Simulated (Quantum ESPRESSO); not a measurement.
# HfTe₂: electron bands

A single layer of HfTe₂ with a hexagonal cell, 3.7 Å from its lowest to its highest nuclei, a = 3.925 Å in the plane. The bands below were calculated in Quantum ESPRESSO with the PBE functional and spin–orbit coupling (a plane-wave cutoff of 1197 eV). Dots are the computed points. Zero is the top of the valence band.

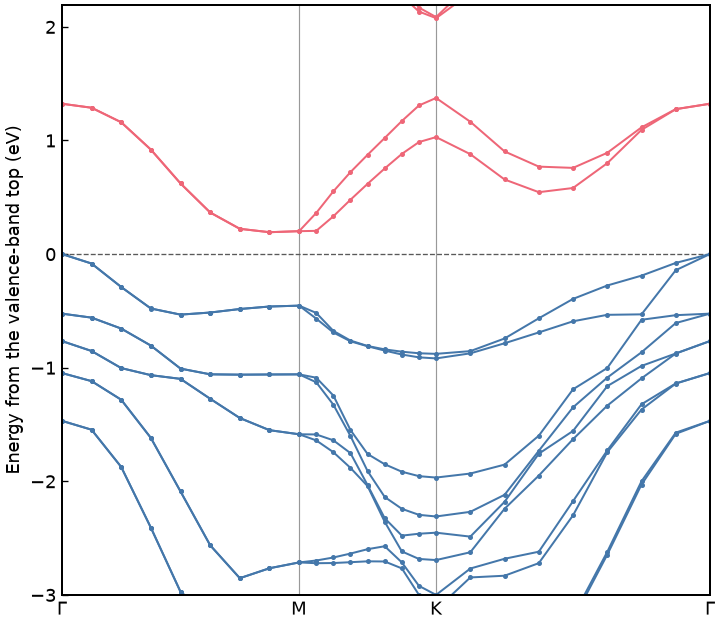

On the lines shown, the highest filled state is at Γ, the lowest empty one between M and Γ (about 12 % of the way from M). That makes an indirect gap of 0.19 eV. Vertical transitions start at 0.65 eV, between M and Γ (about 12 % of the way from M). Gaps from PBE tend to fall short of measured ones, often by a third or more.

| point | highest filled (eV) | lowest empty (eV) | difference (eV) |
| --- | --- | --- | --- |
| Γ | 0.00 | 1.32 | 1.32 |
| M | −0.45 | 0.20 | 0.66 |
| K | −0.88 | 1.03 | 1.91 |

Measured cost of this study's runs, whether or not they are used above (Quantum ESPRESSO's pw.x, PBE, spin-orbit, HfTe2, 3 atoms, cutoff 88 Ry), all on 4 MPI ranks of Arm Neoverse V1, shared host:

| run | k-mesh | wall time |
| --- | --- | --- |
| SCF | 9×9×1 | 4.1 min |
| bands at fixed density | – | 1.9 min |

Each time is that of one step. Some steps read the files of earlier runs, which need not all be listed here.

[This study's Quantum ESPRESSO runs used version 7.5.]
